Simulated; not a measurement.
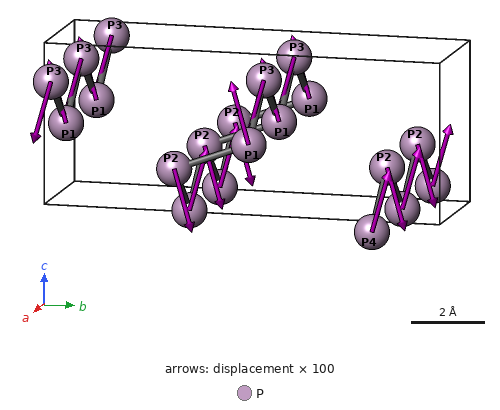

This is a relaxation of crystalline P (built on the black type). The starting structure is drawn; purple arrows show the displacements (the part carried along by the change of the cell is left out), 100 times their true length.

A ball-and-stick model of the conventional cell (2 times the calculation's cell), repeated 2 × 1 × 1 with one cell outlined, seen slightly off an axis. Lengths and directions refer to the drawn axes.

All numbers below come from DFT r2SCAN, scalar-relativistic, plane waves, PAW.

Input file:
```yaml
crystal:
  lattice:
    - [1.6602136535, -5.6356269008, 0.0]
    - [1.6602136535, 5.6356269008, 0.0]
    - [0.0, 0.0, 4.5412917129]
  atoms:
    - { symbol: P, position: [0.4059340427, 0.5940659573, 0.5859043515] }
    - { symbol: P, position: [0.5940659573, 0.4059340427, 0.4140956485] }
    - { symbol: P, position: [0.9059340427, 0.0940659573, 0.9140956485] }
    - { symbol: P, position: [0.0940659573, 0.9059340427, 0.0859043515] }
basis:
  ecutwfc: 600
  ecutrho_ratio: 5
kpoints:
  mp_grid: { grid: [14, 14, 10] }
hamiltonian:
  xc: r2scan
scf:
  occupations: { method: gaussian, width: 0.05 }
output:
  forces: true
  stress: true
  eigenvalues: true
relax:
  f_tol: 0.02
  max_steps: 40
  cell: { stress_tol: 0.2, fix: [volume] }
```

**What happened in the run?**

The energy falls by 2.3 meV per atom in 3 accepted moves (4 points after the start). The largest force component goes from 0.23 to 0.0052 eV/Å. Pressure: −1.38 GPa at the start and −0.40 GPa at the end. At 1 point the geometry stayed and the basis and grid were re-selected for the new cell (energy shift of less than 0.05 meV per atom at most each time). The largest moves relative to the cell, 0.019 Å, are those of P1, P2, P3 and P4. P1 goes roughly along +c. The drawn cell changes at constant volume: a 3.320 → 3.301 Å (−0.6 %), b 11.271 → 11.212 Å (−0.5 %), c 4.541 → 4.593 Å (+1.1 %). Among the contacts that change: P1–P3 2.231 → 2.211 Å, P1–P2 2.259 → 2.255 Å. The space group stays Cmce (No. 64).

Time and hardware: a run of the r2SCAN fixed-volume relaxation behind this (4 atoms in its input) took 1.7 min (wall time) on 4 threads (processor not recorded). The program was a development build.
